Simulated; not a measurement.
## Geometry relaxation of ZrScN₂ (part 1 of 2)

The run: geometry relaxation of ZrScN₂ (P1, 20 atoms in the cell). Method and program: DFT PBE, scalar-relativistic, plane waves, PAW, no spin polarisation.

The structure was built on a prototype by a generator; it need not be a known phase. It belongs to a series of runs on one base structure; here: elements placed on the rock salt lattice with like neighbours, relaxed further on a centred mesh.

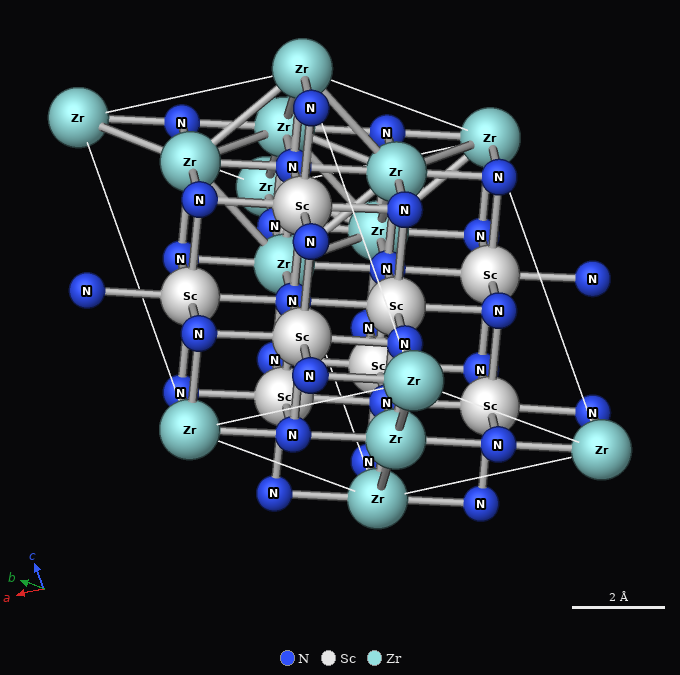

Figure 1. The starting structure (ball-and-stick view of the cell of the calculation, seen at an oblique angle; bonded neighbours outside the cell are drawn too). An atom can appear more than once, as a periodic image.

**Input**
```yaml
crystal:
  lattice:
    - [2.2762210748, 2.2859694208, 4.5396473333]
    - [-2.2916343349, -2.2792111522, 4.543974829]
    - [6.829350921, -4.5449121272, 2.2559664612]
  atoms:
    - { symbol: "N", position: [0.9514638668, 0.7523236045, 0.5982292411] }
    - { symbol: "N", position: [0.8517681505, 0.250178994, 0.7981472535] }
    - { symbol: "N", position: [0.3496886434, 0.7522226077, 0.7980696515] }
    - { symbol: "N", position: [0.7473541192, 0.7505538487, 0.0027750262] }
    - { symbol: "N", position: [0.1495784691, 0.7512631423, 0.200119152] }
    - { symbol: "N", position: [0.0484319017, 0.2525076952, 0.4004069385] }
    - { symbol: "N", position: [0.5508046001, 0.7500901739, 0.4003270504] }
    - { symbol: "N", position: [0.4500201891, 0.2503300183, 0.5983948954] }
    - { symbol: "N", position: [0.2492183741, 0.2518174423, 0.0029032994] }
    - { symbol: "N", position: [0.6496695363, 0.2510703801, 0.200132955] }
    - { symbol: Sc, position: [0.202247974, 0.0011166803, 0.5953929235] }
    - { symbol: Sc, position: [0.3974325494, 0.0013989114, 0.2046001641] }
    - { symbol: Sc, position: [0.3005145795, 0.5011694447, 0.39866919] }
    - { symbol: Sc, position: [0.800645282, 0.0011101227, 0.3982012754] }
    - { symbol: Sc, position: [0.8981961437, 0.501372107, 0.2028760077] }
    - { symbol: Zr, position: [0.1004909935, 0.5007960935, 0.7980397151] }
    - { symbol: Zr, position: [0.6005052154, 0.0013342385, 0.7984195208] }
    - { symbol: Zr, position: [0.9985993589, 0.0016836188, 0.0023330299] }
    - { symbol: Zr, position: [0.7021079786, 0.5011384032, 0.5960836454] }
    - { symbol: Zr, position: [0.4976394939, 0.5012249478, 0.004205198] }
  symmetry: { detect: false }
basis:
  ecutwfc: 420
kpoints:
  mp_grid: { grid: [4, 4, 3] }
hamiltonian:
  xc: pbe
scf:
  occupations: { method: gaussian, width: 0.1 }
  lower_state_search: "off"
output:
  forces: true
  stress: true
  eigenvalues: true
relax:
  adjacent_minimum: "off"
  f_tol: 0.04
  max_steps: 25
  cell: { stress_tol: 0.3 }
```

Run as:
```bash
dft run input.yaml --threads 4 --pin off --max-ram 9216MiB --backend cpu --events-out ev --progress --plain --runs-dir out
```

**The program's output**
```
Engine: dft, x86_64-unknown-linux-gnu
Pseudopotentials: kind: paw
Pseudopotential: N, paw, valence charge 5, recommended cutoff 420 eV (normal), N.paw
Pseudopotential: Sc, paw, valence charge 11, recommended cutoff 420 eV (normal), Sc.paw
Pseudopotential: Zr, paw, valence charge 12, recommended cutoff 420 eV (normal), Zr.paw
Functional definition: PBE
  parameter kappa = 0.804
  parameter beta = 0.06672455060314922
  exchange = pbe_x(kappa = kappa, mu = beta*pi^2/3)
  correlation = pbe_c(beta = beta)
Crystal: 20 atoms, lattice volume = 236.005 Å³
Basis set: ecut = 420 eV, 4623 PW (Γ), exchange–correlation on 80×80×120 points (8 copies of the dense FFT grid, shifted against one another)
Bands: 103, of which v1, the nominal top of the filled ones, is band 83 counted from 1 (82 counted from 0)
Symmetry: 1 space group operations
k-points: 26 of 48 (time reversal used)
Non-local potential: N, projectors of the file, l = 0: 2, l = 1: 2, l = 2: 1
Non-local potential: Sc, projectors of the file, l = 0: 3, l = 1: 2, l = 2: 3, l = 3: 1
Non-local potential: Zr, projectors of the file, l = 0: 3, l = 1: 2, l = 2: 2, l = 3: 2
PAW form: soft (Blöchl's): semilocal exchange-correlation on the pseudo side does not see the compensation charge
PAW one-centre angular grid: N, 110 points (default); XC on 64 Gauss nodes
PAW one-centre angular grid: Sc, 590 points (default); XC on 64 Gauss nodes
PAW one-centre angular grid: Zr, 590 points (default); XC on 64 Gauss nodes
Initial density: superposition of atomic densities (neutral atoms: chi_scale 0, normalization atom), corrected by the library's trained network
Initial wavefunctions: pseudopotential atomic-orbital guess
Functional: x = pbe(κ = 0.804, μ = 0.2195149727645171), c = pbe(β = 0.06672455060314922)
SCF iter   1: F=—  HF=-35475.365433 eV  |F-HF|=—  |Δ(HF+E_count)|=         —  Δρ=2.13e-3  dr2=3.72e-2  ethr=1.77e-3  ⟨swp⟩=4.7  Hψ=9710  notcnv=0  defer=6
preconditioner: auto → Kerker (q_TF=auto, 2.570 Å⁻¹)  [metal: Δε(μ)=0.022 eV  Ē_g=17.617 eV  σ=0.100 eV  W_gap=0.12  n_scr=72 (ndim 8)  ℏωp=29.1 eV  f_vac=0.000  D(μ)=7.19/eV (n_scr^D=50)]
SCF iter   2: F=—  HF=-35475.355501 eV  |F-HF|=—  |Δ(HF+E_count)|=   9.93e-3  Δρ=1.13e-3  dr2=1.24e-2  ethr=2.26e-5  ⟨swp⟩=1.2  Hψ=3098  notcnv=0  defer=10
SCF iter   3: F=—  HF=-35475.354274 eV  |F-HF|=—  |Δ(HF+E_count)|=   1.23e-3  Δρ=3.87e-4  dr2=1.17e-3  ethr=7.50e-6  ⟨swp⟩=2.0  Hψ=2805  notcnv=0  defer=10
SCF iter   4: F=—  HF=-35475.354113 eV  |F-HF|=—  |Δ(HF+E_count)|=   1.62e-4  Δρ=1.77e-4  dr2=2.34e-4  ethr=7.10e-7  ⟨swp⟩=2.0  Hψ=3202  notcnv=0  defer=10
SCF iter   5: F=—  HF=-35475.354075 eV  |F-HF|=—  |Δ(HF+E_count)|=   3.79e-5  Δρ=7.64e-5  dr2=2.56e-5  ethr=1.42e-7  ⟨swp⟩=2.0  Hψ=3443  notcnv=0  defer=10
SCF iter   6: F=—  HF=-35475.354449 eV  |F-HF|=—  |Δ(HF+E_count)|=   3.74e-4  Δρ=2.59e-5  dr2=2.88e-6  ethr=1.55e-8  ⟨swp⟩=2.0  Hψ=3240  notcnv=0  defer=10
SCF iter   7: F=—  HF=-35475.354449 eV  |F-HF|=—  |Δ(HF+E_count)|=   2.48e-7  Δρ=1.36e-5  dr2=5.87e-7  ethr=1.75e-9  ⟨swp⟩=2.0  Hψ=3397  notcnv=0  defer=10
SCF iter   8: F=-35475.354448 eV  HF=-35475.354448 eV  |F-HF|=2.72e-8  |Δ(HF+E_count)|=   7.96e-8  Δρ=5.13e-6  dr2=6.22e-8  ethr=6.06e-11  ⟨swp⟩=9.8  Hψ=12183  notcnv=0
SCF 1 converged in 8 iterations: F = -35475.354448 eV  dr2 = 6.22e-8
  greatest PAW one-centre occupation: 0.998 electrons in one spin orbital (limit 2), on the Sc atom at site 14 (counted from 0), in its partial waves of l = 0
relax step   1: F+E_penalty+E_count = -35475.35444846 eV  Δ(F+E_penalty+E_count) = +0.000e0 eV  max|allowed force component| = 1.049e-1 eV/Å  Δτ_max = 0.0000 Å  P = -0.150 GPa  Ω = 236.005 Å³  (8 SCF iters, dr2 threshold 1.00e-7 eV, accepted)
Crystal: 20 atoms, lattice volume = 235.713 Å³
Basis set: ecut = 420 eV, 4613 PW (Γ), exchange–correlation on 80×80×120 points (8 copies of the dense FFT grid, shifted against one another)
Initial density: handed on by an earlier stage of this run
Initial wavefunctions: those handed on with the density
iter 1 solved again at ethr=1.46e-5 eV; its pass at ethr=3.10e-3 eV (dr2=2.42e-2 eV) is discarded
SCF iter   1: F=—  HF=-35475.328489 eV  |F-HF|=—  |Δ(HF+E_count)|=         —  Δρ=1.94e-3  dr2=2.56e-2  ethr=1.46e-5  ⟨swp⟩=1.7  Hψ=14018  notcnv=0
preconditioner: auto → Kerker (q_TF=auto, 2.571 Å⁻¹)  [metal: Δε(μ)=0.024 eV  Ē_g=17.612 eV  σ=0.100 eV  W_gap=0.14  n_scr=72 (ndim 8)  ℏωp=29.1 eV  f_vac=0.000  D(μ)=7.31/eV (n_scr^D=52)]
SCF iter   2: F=—  HF=-35475.326046 eV  |F-HF|=—  |Δ(HF+E_count)|=   2.44e-3  Δρ=1.02e-3  dr2=8.17e-3  ethr=1.46e-5  ⟨swp⟩=1.0  Hψ=2679  notcnv=0
SCF iter   3: F=—  HF=-35475.324900 eV  |F-HF|=—  |Δ(HF+E_count)|=   1.15e-3  Δρ=3.80e-4  dr2=1.15e-3  ethr=4.95e-6  ⟨swp⟩=2.1  Hψ=3460  notcnv=0
SCF iter   4: F=—  HF=-35475.325106 eV  |F-HF|=—  |Δ(HF+E_count)|=   2.07e-4  Δρ=1.51e-4  dr2=1.46e-4  ethr=6.98e-7  ⟨swp⟩=2.0  Hψ=3770  notcnv=0
SCF iter   5: F=—  HF=-35475.325081 eV  |F-HF|=—  |Δ(HF+E_count)|=   2.51e-5  Δρ=5.92e-5  dr2=1.85e-5  ethr=8.86e-8  ⟨swp⟩=2.5  Hψ=3648  notcnv=0
SCF iter   6: F=-35475.325077 eV  HF=-35475.325078 eV  |F-HF|=1.00e-6  |Δ(HF+E_count)|=   2.90e-6  Δρ=1.67e-5  dr2=1.37e-6  ethr=1.21e-9  ⟨swp⟩=8.3  Hψ=12599  notcnv=0
SCF 2 converged in 6 iterations: F = -35475.325077 eV  dr2 = 1.37e-6
relax step   2: F+E_penalty+E_count = -35475.32507707 eV  Δ(F+E_penalty+E_count) = +2.937e-2 eV  max|allowed force component| = 7.257e-2 eV/Å  Δτ_max = 0.0106 Å  P = +0.164 GPa  Ω = 235.713 Å³  energy of the carried Pulay correction = +6.893e-4 eV  (6 SCF iters, dr2 threshold 2.00e-6 eV, rejected (line search))
Crystal: 20 atoms, lattice volume = 235.672 Å³
Basis set: ecut = 420 eV, 4615 PW (Γ), exchange–correlation on 80×80×120 points (8 copies of the dense FFT grid, shifted against one another)
iter 1 solved again at ethr=1.20e-6 eV; its pass at ethr=3.10e-3 eV (dr2=1.98e-3 eV) is discarded
SCF iter   1: F=—  HF=-35475.364962 eV  |F-HF|=—  |Δ(HF+E_count)|=         —  Δρ=9.74e-4  dr2=1.97e-3  ethr=1.20e-6  ⟨swp⟩=2.4  Hψ=15576  notcnv=0
preconditioner: auto → Kerker (q_TF=auto, 2.571 Å⁻¹)  [metal: Δε(μ)=0.005 eV  Ē_g=17.613 eV  σ=0.100 eV  W_gap=0.03  n_scr=72 (ndim 8)  ℏωp=29.1 eV  f_vac=0.000  D(μ)=7.34/eV (n_scr^D=50)]
SCF iter   2: F=—  HF=-35475.364714 eV  |F-HF|=—  |Δ(HF+E_count)|=   2.48e-4  Δρ=5.58e-4  dr2=6.65e-4  ethr=1.19e-6  ⟨swp⟩=1.0  Hψ=2679  notcnv=0
SCF iter   3: F=—  HF=-35475.364604 eV  |F-HF|=—  |Δ(HF+E_count)|=   1.10e-4  Δρ=1.69e-4  dr2=9.09e-5  ethr=4.03e-7  ⟨swp⟩=2.0  Hψ=3529  notcnv=0
SCF iter   4: F=—  HF=-35475.364695 eV  |F-HF|=—  |Δ(HF+E_count)|=   9.07e-5  Δρ=5.07e-5  dr2=8.71e-6  ethr=5.51e-8  ⟨swp⟩=2.0  Hψ=3752  notcnv=0
SCF iter   5: F=—  HF=-35475.364961 eV  |F-HF|=—  |Δ(HF+E_count)|=   2.66e-4  Δρ=1.62e-5  dr2=9.87e-7  ethr=5.28e-9  ⟨swp⟩=2.0  Hψ=3501  notcnv=0
SCF iter   6: F=—  HF=-35475.364961 eV  |F-HF|=—  |Δ(HF+E_count)|=   8.50e-8  Δρ=9.76e-6  dr2=3.10e-7  ethr=5.98e-10  ⟨swp⟩=2.0  Hψ=3789  notcnv=0
SCF iter   7: F=—  HF=-35475.364961 eV  |F-HF|=—  |Δ(HF+E_count)|=   4.85e-8  Δρ=2.69e-6  dr2=3.02e-8  ethr=1.88e-10  ⟨swp⟩=2.0  Hψ=3777  notcnv=0
SCF iter   8: F=-35475.364961 eV  HF=-35475.364961 eV  |F-HF|=2.15e-9  |Δ(HF+E_count)|=   1.40e-9  Δρ=7.21e-7  dr2=3.07e-9  ethr=4.36e-12  ⟨swp⟩=9.8  Hψ=10232  notcnv=0
SCF 3 converged in 8 iterations: F = -35475.364961 eV  dr2 = 3.07e-9
  greatest PAW one-centre occupation: 0.998 electrons in one spin orbital (limit 2), on the Sc atom at site 13 (counted from 0), in its partial waves of l = 0
relax step   3: F+E_penalty+E_count = -35475.36496065 eV  Δ(F+E_penalty+E_count) = -1.051e-2 eV  max|allowed force component| = 4.848e-2 eV/Å  Δτ_max = 0.0118 Å  P = +0.156 GPa  Ω = 235.672 Å³  energy of the carried Pulay correction = +7.870e-4 eV  (8 SCF iters, accepted)
Crystal: 20 atoms, lattice volume = 235.834 Å³
iter 1 solved again at ethr=1.60e-6 eV; its pass at ethr=3.10e-3 eV (dr2=2.64e-3 eV) is discarded
SCF iter   1: F=—  HF=-35475.365294 eV  |F-HF|=—  |Δ(HF+E_count)|=         —  Δρ=4.87e-4  dr2=2.52e-3  ethr=1.60e-6  ⟨swp⟩=1.2  Hψ=9756  notcnv=0
preconditioner: auto → Kerker (q_TF=auto, 2.571 Å⁻¹)  [metal: Δε(μ)=0.008 eV  Ē_g=17.615 eV  σ=0.100 eV  W_gap=0.05  n_scr=72 (ndim 8)  ℏωp=29.1 eV  f_vac=0.000  D(μ)=7.28/eV (n_scr^D=50)]
SCF iter   2: F=—  HF=-35475.365079 eV  |F-HF|=—  |Δ(HF+E_count)|=   2.15e-4  Δρ=2.23e-4  dr2=8.38e-4  ethr=1.53e-6  ⟨swp⟩=1.0  Hψ=2678  notcnv=0
SCF iter   3: F=—  HF=-35475.364985 eV  |F-HF|=—  |Δ(HF+E_count)|=   9.39e-5  Δρ=1.09e-4  dr2=1.53e-4  ethr=5.08e-7  ⟨swp⟩=1.4  Hψ=2691  notcnv=0
SCF iter   4: F=—  HF=-35475.364956 eV  |F-HF|=—  |Δ(HF+E_count)|=   2.98e-5  Δρ=5.78e-5  dr2=1.69e-5  ethr=9.27e-8  ⟨swp⟩=2.0  Hψ=3413  notcnv=0
SCF iter   5: F=—  HF=-35475.365323 eV  |F-HF|=—  |Δ(HF+E_count)|=   3.67e-4  Δρ=1.87e-5  dr2=1.23e-6  ethr=1.02e-8  ⟨swp⟩=2.0  Hψ=3781  notcnv=0
SCF iter   6: F=—  HF=-35475.365323 eV  |F-HF|=—  |Δ(HF+E_count)|=   3.88e-8  Δρ=9.29e-6  dr2=2.12e-7  ethr=7.45e-10  ⟨swp⟩=2.0  Hψ=3675  notcnv=0
SCF iter   7: F=-35475.365323 eV  HF=-35475.365323 eV  |F-HF|=5.06e-9  |Δ(HF+E_count)|=   3.29e-8  Δρ=2.55e-6  dr2=1.46e-8  ethr=8.90e-11  ⟨swp⟩=8.6  Hψ=10059  notcnv=0
SCF 4 converged in 7 iterations: F = -35475.365323 eV  dr2 = 1.46e-8
relax step   4: F+E_penalty+E_count = -35475.36532268 eV  Δ(F+E_penalty+E_count) = -3.620e-4 eV  max|allowed force component| = 4.136e-3 eV/Å  Δτ_max = 0.0040 Å  P = +0.006 GPa  Ω = 235.834 Å³  energy of the carried Pulay correction = +4.035e-4 eV  (7 SCF iters, dr2 threshold 1.47e-7 eV, accepted)
Initial wavefunctions: pseudopotential atomic-orbital guess (no wavefunctions were taken with the density)
iter 1 solved again at ethr=1.24e-8 eV; its pass at ethr=3.10e-3 eV (dr2=2.04e-5 eV) is discarded
SCF iter   1: F=—  HF=-35475.364530 eV  |F-HF|=—  |Δ(HF+E_count)|=         —  Δρ=2.71e-5  dr2=1.76e-7  ethr=1.24e-8  ⟨swp⟩=4.1  Hψ=17421  notcnv=0
preconditioner: auto → Kerker (q_TF=auto, 2.571 Å⁻¹)  [metal: Δε(μ)=0.009 eV  Ē_g=17.616 eV  σ=0.100 eV  W_gap=0.05  n_scr=72 (ndim 8)  ℏωp=29.1 eV  f_vac=0.000  D(μ)=7.31/eV (n_scr^D=50)]
SCF iter   2: F=—  HF=-35475.364904 eV  |F-HF|=—  |Δ(HF+E_count)|=   3.74e-4  Δρ=1.43e-5  dr2=4.85e-8  ethr=1.07e-10  ⟨swp⟩=2.0  Hψ=3790  notcnv=0
SCF iter   3: F=—  HF=-35475.364905 eV  |F-HF|=—  |Δ(HF+E_count)|=   2.91e-7  Δρ=2.42e-6  dr2=8.86e-9  ethr=2.94e-11  ⟨swp⟩=2.0  Hψ=3789  notcnv=0
SCF iter   4: F=-35475.364905 eV  HF=-35475.364905 eV  |F-HF|=1.46e-11  |Δ(HF+E_count)|=   2.17e-9  Δρ=4.00e-7  dr2=3.66e-10  ethr=4.36e-12  ⟨swp⟩=7.8  Hψ=8754  notcnv=0
SCF 5 converged in 4 iterations: F = -35475.364905 eV  dr2 = 3.66e-10
relax step   5: F+E_penalty+E_count = -35475.36490454 eV  Δ(F+E_penalty+E_count) = +4.181e-4 eV  max|allowed force component| = 4.106e-3 eV/Å  Δτ_max = 0.0000 Å  P = +0.004 GPa  Ω = 235.834 Å³  stress off target by 2.89e-2 GPa  SCF on the basis re-selected at this cell (its energy is not comparable with the rows above)  (4 SCF iters)
```

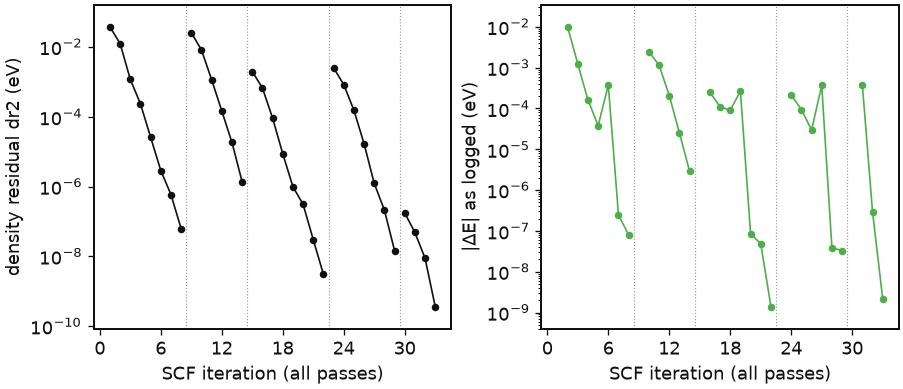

Figure 2. Convergence of the self-consistent field: density residual dr2 and size of the energy change against the SCF iteration. The dotted lines part the SCF passes of the relaxation: geometry steps, rejected trials and re-solves on a re-selected basis. The 5 passes take 4 to 8 iterations each, 33 in all.

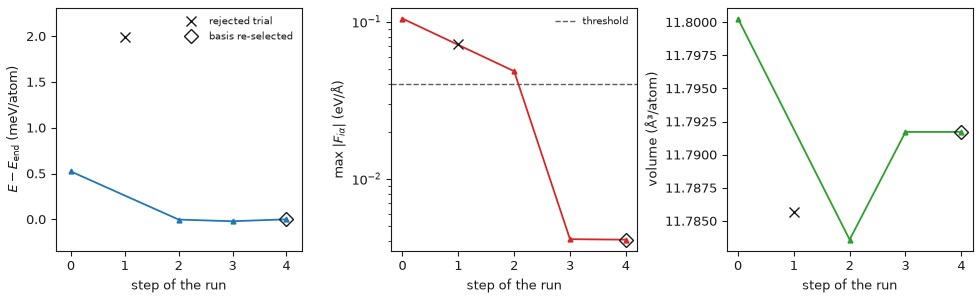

Figure 3. Progress of the relaxation, step by step (the first geometry is step 0 here and step 1 in the log). The largest moves relative to the cell, 0.009 Å, are those of Zr18 and Zr19. By element the largest moves are Zr 0.009 Å, Sc 0.005 Å, N 0.004 Å. The volume changes by −0.1 %, with a 5.569 → 5.574 Å (+0.1 %), b stays at 5.576 Å, c 8.508 → 8.523 Å (+0.2 %), α 84.0° → 83.8°, β 71.0° → 70.9°, γ 70.8° → 70.4°. Distances before and after: N3–Zr19 2.296 → 2.282 Å, Zr16–Zr17 3.228 → 3.215 Å, N2–Sc11 2.290 → 2.279 Å, Zr19–Zr20 3.284 → 3.273 Å. The space group stays P1 (No. 1). The energy falls by 0.5 meV per atom in 3 geometry steps. The largest force component goes from 0.1 to 0.0041 eV/Å. Pressure: −0.15 GPa at the start and 0.00 GPa at the end. The line search rejected the trial step at point 1 (counted from 0) and went back. A last SCF at the same geometry on a re-selected plane-wave basis shifts the energy by +0.0 meV per atom. (Atoms are counted from 1 in the order of the input.)

```
basis re-selected at this cell: Δ(F+E_penalty+E_count) = +4.181e-4 eV, ΔP = -0.002 GPa vs the last step (what re-selecting the basis moved, of the pressure what is left beyond the Pulay correction that the steps carried, after the strain that the cell walked since its last selection, with what the two solves' SCF thresholds leave and, on support functions, any second-order correction that the steps lacked; it is no measure of the basis error at this ecutwfc). This SCF's stress stands 2.89e-2 GPa from its target on what of the cell is left free (relax.cell.stress_tol is 3.00e-1 GPa) and its largest allowed force component is 4.11e-3 eV/Å (relax.f_tol is 4.00e-2 eV/Å): within both
SCF converged after 4 iterations
Free energy (F): -35475.364905 eV
Harris-Foulkes:  -35475.364905 eV  (|F-HF|=1.46e-11)
Internal energy: -35475.328377 eV  (E = F + TS)
E sigma→0 (E₀):  -35475.346641 eV
Entropy (-TS):   -0.036528 eV (-1.826 meV/atom)
Fermi energy:    15.675772 eV
--- Per-component energies (eV) ---
  E_band       = -631.353015
  E_kinetic    = 4309.182556
  E_local      = -7108.311885  (includes V_loc(G=0)·N_el)
  E_nonlocal   = 1241.876440
  E_hartree    = 2241.687840
  E_xc         = -1955.834065
  E_vxc        = -2398.087856  (∫ρ·V_xc dr)
  E_paw        = -20810.388513  (= ΣΔE_a)
  E_vpaw       = -1159.388989  (= ΣTr[D̂ρ^β])
  E_aug_tail   = 0.001099  (compensation charges beyond the density's cutoff)
  E_ewald      = -13393.541848
  E_smearing   = -0.036528  (= −TS)
  E_closure    = -0.000000  (closes the sum)
  Σ components = -35475.364905   (vs F -35475.364905, Δ=0.00e0)
--- Forces (eV/Å), atoms counted from 1 ---
  atom   1  N      0.00197658    -0.00132682     0.00040564
  atom   2  N     -0.00069201    -0.00099066     0.00028882
  atom   3  N     -0.00190840    -0.00021551    -0.00027786
  atom   4  N     -0.00027254     0.00193506     0.00119619
  atom   5  N     -0.00017230    -0.00138017     0.00019876
  atom   6  N     -0.00123460     0.00179204     0.00065333
  atom   7  N     -0.00113287     0.00197798    -0.00105638
  atom   8  N      0.00244010    -0.00229365    -0.00039579
  atom   9  N     -0.00155342     0.00110487    -0.00089023
  atom  10  N     -0.00051883     0.00181921     0.00011333
  atom  11  Sc     0.00195297    -0.00014398     0.00070895
  atom  12  Sc     0.00074520     0.00094339    -0.00121300
  atom  13  Sc     0.00038551    -0.00238768     0.00146235
  atom  14  Sc     0.00103296    -0.00106638    -0.00049523
  atom  15  Sc     0.00068072     0.00001119    -0.00045892
  atom  16  Zr    -0.00228968     0.00287437     0.00187229
  atom  17  Zr    -0.00185530     0.00391742    -0.00181235
  atom  18  Zr     0.00297915     0.00009066    -0.00019273
  atom  19  Zr    -0.00150251    -0.00255518     0.00046845
  atom  20  Zr     0.00093992    -0.00410632    -0.00057582
  max |Σ_I F_I| component: 6.60e-7 eV/Å
--- Stress (GPa, compression-positive) ---
       -0.006706      -0.013287       0.001260
       -0.013287      -0.010710       0.000662
        0.001260       0.000662       0.028841
  P = ⅓ Tr σ = 0.0038 GPa (0.038 kbar)
--- Band table (eV; the first three rows and the last of 26) ---
```

Timing: the PBE cell relaxation behind this (20 atoms in its input) took 48 s of wall time on 4 threads of Intel Xeon 6975P-C (Granite Rapids), with a peak memory of 1.2 GiB. The host was shared, so the time is rough. The program was a development build.
